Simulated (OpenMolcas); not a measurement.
Single-point calculation, with input and output: CH3Cl3Si (part 1 of 2)

The run: single-point calculation of CH3Cl3Si. Method and program: HF/STO-3G, UHF (OpenMolcas 26.06).

The geometry comes from this level: PBE0-D4/def2-TZVP.

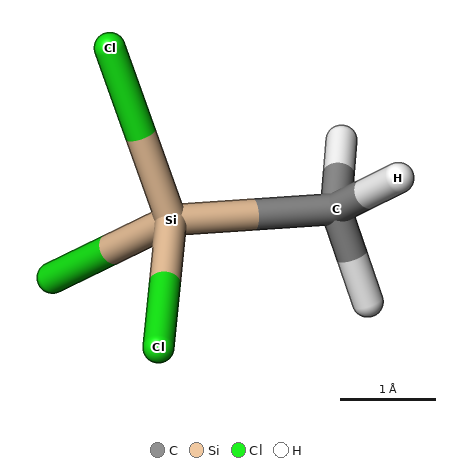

Figure 1. The structure (stick view, seen at a tilt). Bond lengths as drawn: Cl–Si 2.04 Å, C–H 1.09 Å and C–Si 1.84 Å.

Input:
```
* CH3Cl3Si Hartree-Fock

&GATEWAY
 Coord = geom.xyz
 Basis = STO-3G
 Group = NoSym

&SEWARD

&SCF
 UHF
 Scramble = 0.25
 PrOrbitals = 1 1
```

File geom.xyz:
```
8

C     -0.728900    -0.279600     0.686100
Si     0.568900     0.197900    -0.528700
Cl     2.360400    -0.640000    -0.033600
Cl     0.065900    -0.429500    -2.402200
Cl     0.801200     2.223000    -0.573800
H     -0.844500    -1.365200     0.700800
H     -0.448300     0.061100     1.684800
H     -1.682600     0.175200     0.410800
```

Hardware: 1 thread of AMD EPYC (Zen 3), 192 GiB of memory available, shared host.

Run as:
```bash
export MOLCAS_MEM=1860
pymolcas step1.input > step1.log
```

What the program printed:
```
--- Start Module: gateway ---

                                              &GATEWAY

                       available to each process: 1.9 GB of memory, 1 thread

++    Symmetry information:
      ---------------------

                    Character Table for C1

                             E
                    a        1  x, y, xy, Rz, z, xz, Ry, yz, Rx, I
--

++    Basis set information:
      ----------------------

      Basis set label: C.STO-3G.........

      Electronic valence basis set:
      ------------------
      Associated Effective Charge   6.000000 au
      Associated Actual Charge      6.000000 au
      Nuclear Model: Point charge

      Shell  nPrim  nBasis  Cartesian Spherical Contaminant
         s       6       2        X
         p       3       1        X

      Basis set label: SI.STO-3G.........

      Electronic valence basis set:
      ------------------
      Associated Effective Charge  14.000000 au
      Associated Actual Charge     14.000000 au
      Nuclear Model: Point charge

      Shell  nPrim  nBasis  Cartesian Spherical Contaminant
         s       9       3        X
         p       6       2        X

      Basis set label: CL.STO-3G.........

      Electronic valence basis set:
      ------------------
      Associated Effective Charge  17.000000 au
      Associated Actual Charge     17.000000 au
      Nuclear Model: Point charge

      Shell  nPrim  nBasis  Cartesian Spherical Contaminant
         s       9       3        X
         p       6       2        X

      Basis set label: H.STO-3G.........

      Electronic valence basis set:
      ------------------
      Associated Effective Charge   1.000000 au
      Associated Actual Charge      1.000000 au
      Nuclear Model: Point charge

      Shell  nPrim  nBasis  Cartesian Spherical Contaminant
         s       3       1        X
--

++    Molecular structure info:
      -------------------------

                    ************************************************
                    **** Cartesian Coordinates / bohr, angstrom ****
                    ************************************************

     Center  Label                x              y              z                     x              y              z
        1      C1              -1.377421      -0.528367       1.296541             -0.728900      -0.279600       0.686100
        2      SI2              1.075065       0.373977      -0.999098              0.568900       0.197900      -0.528700
        3      CL3              4.460510      -1.209425      -0.063495              2.360400      -0.640000      -0.033600
        4      CL4              0.124533      -0.811637      -4.539500              0.065900      -0.429500      -2.402200
        5      CL5              1.514049       4.200861      -1.084325              0.801200       2.223000      -0.573800
        6      H6              -1.595874      -2.579854       1.324320             -0.844500      -1.365200       0.700800
        7      H7              -0.847164       0.115462       3.183811             -0.448300       0.061100       1.684800
        8      H8              -3.179653       0.331080       0.776299             -1.682600       0.175200       0.410800

                    ***************************************
                    *    InterNuclear Distances / bohr    *
                    ***************************************

               1 C1            2 SI2           3 CL3           4 CL4           5 CL5           6 H6
    1 C1       0.000000
    2 SI2      3.478344        0.000000
    3 CL3      6.032825        3.852758        0.000000
    4 CL4      6.032867        3.852744        6.244482        0.000000
    5 CL5      6.032804        3.852923        6.244591        6.244528        0.000000
    6 H6       2.063272        4.610564        6.362695        6.361665        7.839087        0.000000
    7 H7       2.063365        4.610696        6.361739        7.839212        6.362609        3.359018
    8 H8       2.063332        4.610478        7.839037        6.362482        6.361444        3.358902

               7 H7            8 H8
    7 H7       0.000000
    8 H8       3.359033        0.000000

                    *******************************************
                    *    InterNuclear Distances / angstrom    *
                    *******************************************

               1 C1            2 SI2           3 CL3           4 CL4           5 CL5           6 H6
    1 C1       0.000000
    2 SI2      1.840660        0.000000
    3 CL3      3.192433        2.038792        0.000000
    4 CL4      3.192456        2.038784        3.304437        0.000000
    5 CL5      3.192422        2.038879        3.304495        3.304462        0.000000
    6 H6       1.091836        2.439806        3.366993        3.366448        4.148266        0.000000
    7 H7       1.091886        2.439875        3.366487        4.148332        3.366948        1.777516
    8 H8       1.091868        2.439760        4.148240        3.366880        3.366331        1.777454

               7 H7            8 H8
    7 H7       0.000000
    8 H8       1.777524        0.000000

                    **************************************
                    *    Valence Bond Angles / degree    *
                    **************************************
                          Atom centers                 Phi
                      6 H6       1 C1       7 H7       108.97
                      6 H6       1 C1       8 H8       108.97
                      7 H7       1 C1       8 H8       108.97
--

            Nuclear Potential Energy            440.29733354 au

--- Stop Module: gateway /rc=_RC_ALL_IS_WELL_ ---

--- Start Module: seward ---

                                              &SEWARD

                       available to each process: 1.9 GB of memory, 1 thread

               SEWARD will generate:
                  Multipole Moment integrals up to order  2
                  Kinetic Energy integrals
                  Nuclear Attraction integrals (point charge)
                  One-Electron Hamiltonian integrals
                  Velocity integrals
                  Orbital angular momentum around (  1.4953   0.5287  -1.3924 )
                  Velocity quadrupole around (  1.4953   0.5287  -1.3924 )
                  Two-Electron Repulsion integrals

                   Integrals are discarded if absolute value <: 1.00E-14
                   Integral cutoff threshold is set to       <: 1.00E-16

            Nuclear Potential Energy            440.29733354 au

      Basis set specifications :
      Symmetry species         a
      Basis functions           44

--- Stop Module: seward /rc=_RC_ALL_IS_WELL_ ---
--- Module seward spent 1 second ---

--- Start Module: scf ---

                                                &SCF

                       available to each process: 1.9 GB of memory, 1 thread

++    Input section:
      --------------

      Header of the integral files:

      Cartesian coordinates in angstrom:
      -----------------------------------------------------
      No.  Label        X            Y            Z
      -----------------------------------------------------
       1   C1        -0.72890000  -0.27960000   0.68610000
       2   SI2        0.56890000   0.19790000  -0.52870000
       3   CL3        2.36040000  -0.64000000  -0.03360000
       4   CL4        0.06590000  -0.42950000  -2.40220000
       5   CL5        0.80120000   2.22300000  -0.57380000
       6   H6        -0.84450000  -1.36520000   0.70080000
       7   H7        -0.44830000   0.06110000   1.68480000
       8   H8        -1.68260000   0.17520000   0.41080000
      -----------------------------------------------------
      Nuclear repulsion energy =  440.29733354
--

++    Orbital specifications:
      -----------------------

      Symmetry species               1
                                     a
      Frozen orbitals                0
      Occupied orbitals alpha       37
      Occupied orbitals beta        37
      Secondary orbitals alpha       7
      Secondary orbitals beta        7
      Deleted orbitals               0
      Total number of orbitals      44
      Number of basis functions     44
--

      Molecular charge                           0.000

++    Optimization specifications:
      ----------------------------

      SCF Algorithm: Conventional USCF
      D(i)-D(i-1) density differences are used
      Number of density matrices in core                 5
      Maximum number of NDDO SCF iterations            400
      Maximum number of HF SCF iterations              400
      Threshold for SCF energy change             1.00E-09
      Threshold for density matrix                1.00E-04
      Threshold for Fock matrix                   1.50E-04
      Threshold for linear dependence             1.00E-09
      Threshold at which DIIS is turned on        1.50E-01
      Maximum depth in the DIIS procedure                5
      Maximum depth in the BFGS Hessian update          30
      Threshold at which QNR/C2DIIS is turned on  7.50E-02
      Threshold for Norm(delta) (QNR/C2DIIS)      1.00E-03
      All orbitals punched on: UHFORB
--

      Input vectors read from INPORB
      Orbital file label: *Guess orbitals
      Start orbitals are scrambled in order to introduce symmetry breaking

++ Convergence information
                               UHF SCF        iterations: Energy and convergence statistics

Iter     Tot. SCF        One-elec.       Two-elec.     Energy      Max Dij or  Max Fij      DNorm      TNorm      AccCon     Time
         Energy          Energy          Energy        Change      Delta Norm                                                in Sec.

 The total and one-electron energies are shifted by a value of      1000. a.u.
```

The OpenMolcas run behind this (8 atoms in its input) took 2.8 s of wall time on one thread of AMD EPYC 7R43 (Zen 3). The machine was shared, so the time is rough.
